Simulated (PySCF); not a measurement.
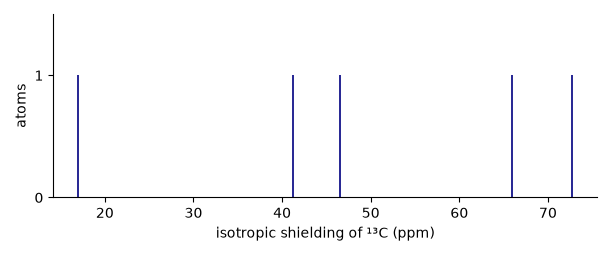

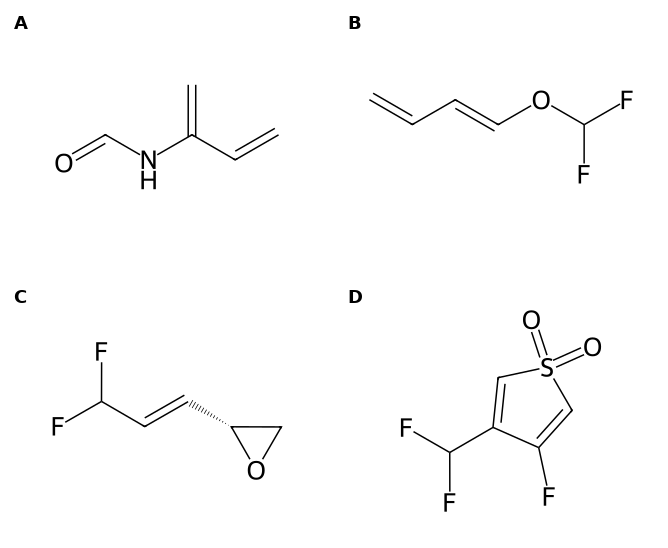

The sticks are computed shieldings of one of the molecules, for one fixed geometry (GFN2-xTB) with near-equal lines merged to their mean. Low shielding means a high chemical shift. Method: GIAO PBE0/pcSseg-1 NMR shielding, non-relativistic, gas phase (PySCF 2.14.0).

### Match the spectrum to a structure.

D, `O=S1(=O)C=C(F)C(C(F)F)=C1`. Its 5 C atoms give lines at 17.0, 41.2, 46.6, 65.9, 72.8 ppm.

Time and hardware: 4 timed runs behind this (PBE0/pcSseg-1 NMR shielding; inputs of 14 atoms) needed 17 to 38 s of wall time each, on one thread (processor not recorded).
